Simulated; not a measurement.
# Phonon sideband

A model of a colour centre with displaced harmonic modes; the modes are chosen for illustration and stand for no material. The left panel shows four vibrations and how strongly an electronic transition excites each, the right one the spectrum that follows at 400 K. The transition without any vibration lies at 4.386 eV (dashed).

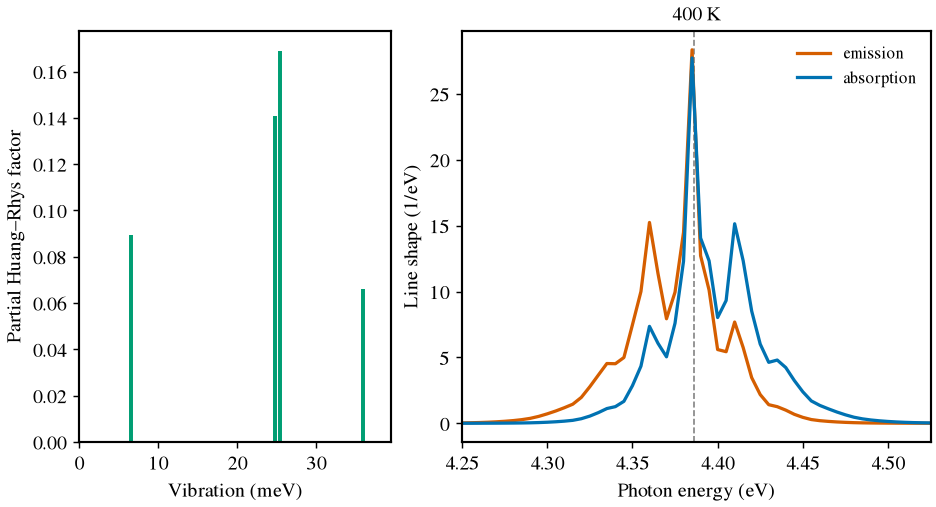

The Huang–Rhys factors add up to 0.47, the mean number of quanta that the transition leaves behind at low temperature. The mode at 25.4 meV carries the largest part of the relaxation energy, which is 0.01 eV in all. At absolute zero the zero-phonon line has a share exp(−0.47) = 0.63 of the line shape, before the factor of the photon energy that emission and absorption add; the rest makes the sideband.

Values given without a source come from calculations.

Measured cost: 0.1 s on 1 thread of AMD EPYC 7R43 (Zen 3), shared host (sum-sidebands (post-processing)).
